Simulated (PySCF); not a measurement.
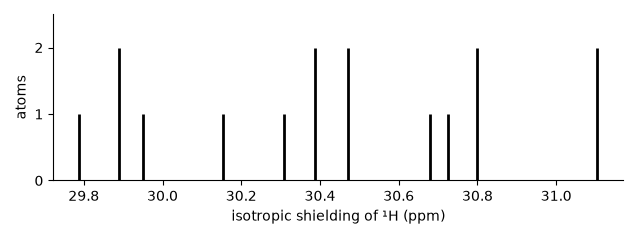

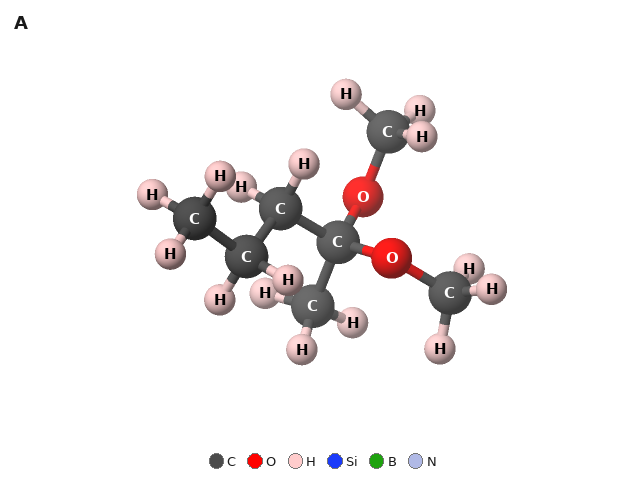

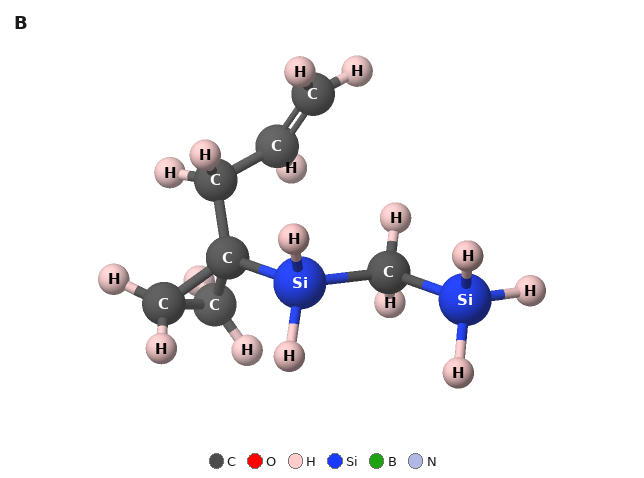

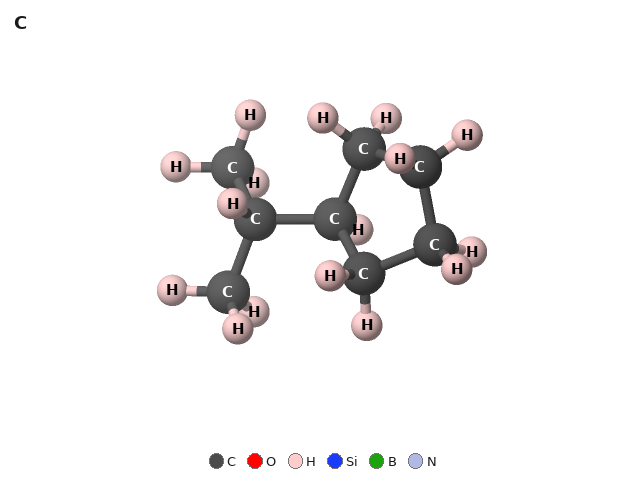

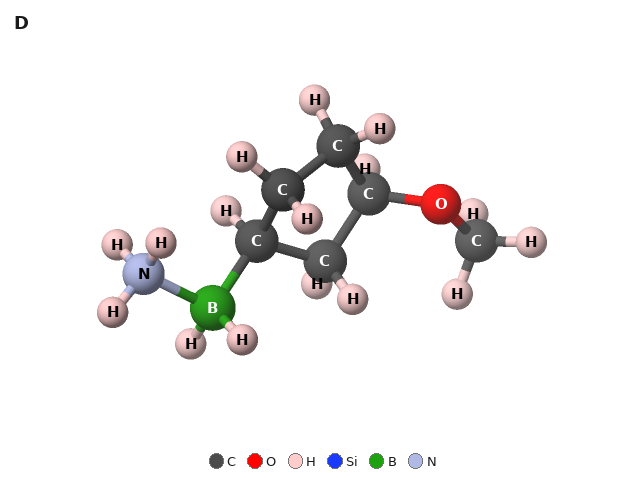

The sticks are computed shieldings of one of the molecules, for one fixed geometry (GFN2-xTB) with near-equal lines merged to their mean. Low shielding means a high chemical shift. Method: GIAO PBE0/pcSseg-1 NMR shielding, non-relativistic, gas phase (PySCF 2.14.0).

> Which molecule gives this pattern?

C, `CC(C)C1CCCC1`. Its 16 H atoms give lines at 29.79, 29.89 (2 atoms), 29.95, 30.15, 30.31, 30.39 (2 atoms), 30.47 (2 atoms), 30.68, 30.73, 30.80 (2 atoms), 31.10 (2 atoms) ppm.

The geometry is semi-empirical. Around B, Si such bond lengths and angles can be off by a tenth of an ångström or more and by several degrees, and values that hang on the shape move with them.

Timing: 4 timed runs behind this (PBE0/pcSseg-1 NMR shielding; inputs of 24 to 25 atoms) needed 38 to 63 s of wall time each, on one thread (processor not recorded).
